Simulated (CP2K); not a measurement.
# SiN2H6 (Si(NH2)2H2): AM1

Aim: the vertical singlet–triplet gap of SiN2H6 (Si(NH2)2H2) at AM1, from 2 runs. 

The results are computed with CP2K 2026.2.

2 further runs of the same task are left out: 1 that didn't finish, 1 set aside as unsound or not needed.

## 1. The structure to begin with

SiN2H6 has 9 atoms, charge 0, and is taken as a singlet. SMILES: `[H][Si]([H])(N)N`. Geometry: relaxed at GFN2-xTB. This is one conformer, not always the lowest.

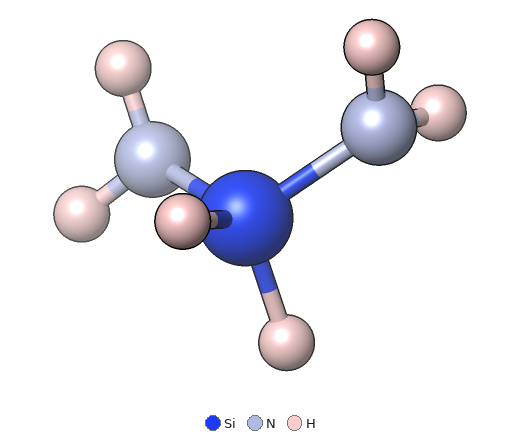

The structure, seen from a chosen angle (silicon blue, nitrogen light blue, hydrogen pink).

## 2. Energy and gradient at AM1

Input file molecule.xyz:

```xyz
9

Si    -0.496840     0.073650    -0.354120
N     -0.385810     0.140400     1.373270
H      0.117780    -0.585500     1.858680
H     -1.207750     0.383940     1.900150
N      1.049420    -0.033290    -1.104880
H      1.729080     0.679390    -0.895240
H      1.505870    -0.928870    -1.163330
H     -1.085100     1.355340    -0.730220
H     -1.226650    -1.085070    -0.884310
```

Input file gas.inp:

```
&GLOBAL
 PROJECT_NAME gas
 RUN_TYPE ENERGY_FORCE
 PRINT_LEVEL MEDIUM
&END
&FORCE_EVAL
 METHOD QUICKSTEP
 &DFT
  CHARGE 0
  MULTIPLICITY 1
  &QS
   METHOD AM1
   EPS_DEFAULT 1.0E-10
   &SE
    &COULOMB
     CUTOFF [angstrom] 50
     RC_RANGE [angstrom] 0
    &END
    &EXCHANGE
     CUTOFF [angstrom] 50
     RC_RANGE [angstrom] 0
    &END
   &END
  &END
  &POISSON
   PERIODIC NONE
   POISSON_SOLVER ANALYTIC
  &END
  &SCF
   SCF_GUESS ATOMIC
   EPS_SCF 1.0E-07
   MAX_SCF 150
   ADDED_MOS 2
   &DIAGONALIZATION
    ALGORITHM STANDARD
   &END
   &MIXING
    METHOD DIRECT_P_MIXING
    ALPHA 0.4
   &END
  &END
  &PRINT
   &MOMENTS
    PERIODIC F
    REFERENCE COM
    MAX_MOMENT 1
   &END
   &MO ON
    ENERGIES T
    OCCUPATION_NUMBERS T
    NDIGITS 6
    &EACH
     QS_SCF 0
    &END
    ADD_LAST NUMERIC
   &END
   &HIRSHFELD OFF
   &END
  &END
 &END
 &SUBSYS
  &CELL
   ABC [angstrom] 19 18.4 19.1
   PERIODIC NONE
  &END
  &TOPOLOGY
   COORD_FILE_NAME molecule.xyz
   COORD_FILE_FORMAT XYZ
   &CENTER_COORDINATES
   &END
  &END
 &END
 &PRINT
  &FORCES ON
  &END
 &END
&END
```

Started as:

```bash
$ OMP_NUM_THREADS=1 cp2k.psmp -i gas.inp -o gas.out
```

Output:

```text
CP2K| version string:                                       CP2K version 2026.2
[...]
 GLOBAL| Method name                                                        CP2K
[...]
 GLOBAL| Run type                                                   ENERGY_FORCE
[...]
                             - Atoms:                                          9
[...]
                             - Spherical basis functions:                     18
[...]
 Number of electrons:                                                         20
[...]
     1 P_Mix/Diag. 0.40E+00    0.0     0.74159010       -16.2609854026 -1.63E+01
[...]
    22 DIIS/Diag.  0.55E-07    0.0     0.00000009       -21.3847090645 -2.84E-14
  *** SCF run converged in    22 steps ***
  Core-core repulsion energy [eV]:                           1015.54212990307883
  Core Hamiltonian energy [eV]:                              -932.66369487346856
  Two-electron integral energy [eV]:                        -1329.57192409098184
  Electronic energy [eV]:                                   -1597.44965691895959
  Total energy [eV]:                                         -581.90752701588076
  Atomic reference energy [eV]:                               580.25244994817240
  Heat of formation [kcal/mol]:                               -38.16698690933084
[...]
 SE_DIPOLE| Moment [Debye]         -0.09723005       1.07043299      -1.24228483
 SE_DIPOLE| Derivative [a.u.]       0.00000000       0.00000000       0.00000000
 ENERGY| Total FORCE_EVAL ( QS ) energy [hartree]            -21.384709064536466
 FORCES| Atomic forces [hartree/bohr]
 FORCES|   Atom     x               y               z               |f|
 FORCES|      1  1.34493751E-02  4.90454821E-03 -1.05652491E-03   1.43546692E-02
 FORCES|      2 -1.36183902E-02 -2.49751067E-02  4.77814763E-03   2.88452284E-02
 FORCES|      3 -5.17103447E-03  1.56528412E-02 -5.19568830E-03   1.72842764E-02
 FORCES|      4  1.57962255E-02  1.83762783E-03 -4.93586147E-03   1.66511364E-02
 FORCES|      5  1.73514613E-02 -5.03330116E-03  2.10617437E-02   2.77489527E-02
 FORCES|      6 -9.34856036E-03 -9.69032895E-03 -9.29292479E-03   1.63602111E-02
 FORCES|      7 -6.89410974E-03  1.48078656E-02 -4.67876402E-03   1.69909525E-02
 FORCES|      8 -6.56738491E-03  1.02151491E-03 -3.40027666E-03   7.46564925E-03
 FORCES|      9 -4.99758217E-03  1.47433902E-03  2.72014886E-03   5.87781532E-03
 FORCES| Sum    -3.88578059E-16  1.52655666E-16 -7.28583860E-17
 FORCES| Total atomic force                                       4.23798306E-16
[...]
```

Run time: 0.44 s. Hardware: 1 thread of Arm Neoverse N1, shared host; peak memory 0.14 GiB.

## 3. The triplet at the same level

molecule.xyz is that of step 2.

Input file run.inp:

```
&GLOBAL
 PROJECT_NAME run
 RUN_TYPE ENERGY_FORCE
 PRINT_LEVEL MEDIUM
&END GLOBAL

&FORCE_EVAL
 METHOD Quickstep
 &DFT
  CHARGE 0
  MULTIPLICITY 3
  UNRESTRICTED_KOHN_SHAM T
  ! Quickstep
  &QS
   METHOD AM1
   EPS_DEFAULT 1.0E-10
   &SE
    &COULOMB
     CUTOFF [angstrom] 50
     RC_RANGE [angstrom] 0
    &END COULOMB
    &EXCHANGE
     CUTOFF [angstrom] 50
     RC_RANGE [angstrom] 0
    &END EXCHANGE
   &END SE
  &END QS
  &POISSON
   PERIODIC NONE
   POISSON_SOLVER ANALYTIC
  &END POISSON
  &SCF
   SCF_GUESS ATOMIC
   EPS_SCF 1.0E-07
   MAX_SCF 30
   &OT ON
    MINIMIZER CG
    PRECONDITIONER FULL_SINGLE_INVERSE
   &END OT
   &OUTER_SCF
    EPS_SCF 1.0E-07
    MAX_SCF 8
   &END OUTER_SCF
  &END SCF
  ! extra output
  &PRINT
   &MOMENTS
    PERIODIC F
    REFERENCE COM
    MAX_MOMENT 1
   &END MOMENTS
   &MO_CUBES
    NLUMO 5
    NHOMO -1
    WRITE_CUBE F
   &END MO_CUBES
   &HIRSHFELD OFF
   &END HIRSHFELD
  &END PRINT
 &END DFT
 ! atoms, cell and kinds
 &SUBSYS
  &CELL
   ABC [angstrom] 19 18.4 19.1
   PERIODIC NONE
  &END CELL
  &TOPOLOGY
   COORD_FILE_NAME molecule.xyz
   COORD_FILE_FORMAT XYZ
   &CENTER_COORDINATES
   &END CENTER_COORDINATES
  &END TOPOLOGY
 &END SUBSYS
 ! extra output
 &PRINT
  &FORCES ON
  &END FORCES
 &END PRINT
&END FORCE_EVAL
```

Started as:

```bash
$ OMP_NUM_THREADS=1 cp2k.psmp -i run.inp -o run.out
```

Output:

```text
CP2K| version string:                                       CP2K version 2026.2
[...]
 GLOBAL| Method name                                                        CP2K
[...]
 GLOBAL| Run type                                                   ENERGY_FORCE
[...]
                             - Atoms:                                          9
[...]
                             - Spherical basis functions:                     18
[...]
 Number of electrons:                                                         11
[...]
     1 OT CG       0.80E-01    0.0     0.18942622       -17.8034090650 -1.78E+01
[...]
    22 OT CG       0.49E+00    0.0     0.00000008       -21.2629274190 -1.37E-12
  *** SCF run converged in    22 steps ***
  Core-core repulsion energy [eV]:                           1015.54212990307883
  Core Hamiltonian energy [eV]:                              -913.73809212509832
  Two-electron integral energy [eV]:                        -1360.79543538276880
  Electronic energy [eV]:                                   -1594.13580981648261
  Total energy [eV]:                                         -578.59367991340389
  Atomic reference energy [eV]:                               580.25244994817240
  Heat of formation [kcal/mol]:                                38.25214875961069
[...]
 SE_DIPOLE| Moment [Debye]         -0.25739493       0.69920652      -3.96696419
 SE_DIPOLE| Derivative [a.u.]       0.00000000       0.00000000       0.00000000
 *** WARNING in qs_scf_post_se.F:140 :: Printing of MO cube files not ***
 *** implemented for Semi-Empirical method.                           ***
 ENERGY| Total FORCE_EVAL ( QS ) energy [hartree]            -21.262927419033741
 FORCES| Atomic forces [hartree/bohr]
 FORCES|   Atom     x               y               z               |f|
 FORCES|      1  9.92087259E-03  1.19979626E-02 -5.39451015E-02   5.61466721E-02
 FORCES|      2 -2.47426531E-02 -4.18325261E-02  4.25918743E-02   6.46237332E-02
 FORCES|      3  1.17821622E-02  1.33429714E-02  8.64454787E-03   1.97884421E-02
 FORCES|      4  7.01640731E-03  1.38057138E-02  8.20736100E-03   1.75267932E-02
 FORCES|      5  3.06223633E-02 -5.14113189E-03  1.06787399E-02   3.28358928E-02
 FORCES|      6 -1.07328889E-02 -1.04005383E-02 -8.72623250E-03   1.73064507E-02
 FORCES|      7 -8.14250153E-03  1.52600538E-02 -3.65651229E-03   1.76787911E-02
 FORCES|      8 -7.24277039E-03  4.61579528E-03 -6.82811585E-03   1.09720762E-02
 FORCES|      9 -8.48099149E-03 -1.64830053E-03  3.03343902E-03   9.15673870E-03
 FORCES| Sum    -3.88578059E-16 -8.32667268E-17  3.12250226E-17
 FORCES| Total atomic force                                       3.98624206E-16
[...]
```

Run time: 1.9 s. Hardware: 1 thread of Arm Neoverse N1, shared host; peak memory 0.14 GiB.

## 4. Outcome

At AM1:

| quantity | value |
| --- | --- |
| singlet: total energy | -21.38471 Eh |
| singlet: dipole moment | 1.64 D |
| singlet: HOMO energy | -9.76 eV |
| singlet: LUMO energy | 1.80 eV |
| singlet: HOMO–LUMO gap | 11.56 eV |
| singlet: heat of formation at this unrelaxed shape | -38.2 kcal/mol |
| singlet: largest force on an atom | 1.483 eV/Å |
| triplet: total energy | -21.26293 Eh |
| triplet: dipole moment | 4.04 D |
| triplet: heat of formation at this unrelaxed shape | 38.3 kcal/mol |
| triplet: largest force on an atom | 3.323 eV/Å |
| vertical energy of the triplet above the singlet | 3.314 eV |

What this shows: At this shape the triplet lies 3.31 eV (320 kJ/mol) above the singlet. The largest force (singlet) is 1.48 eV/Å: the shape isn't a stationary point for this species at this level.
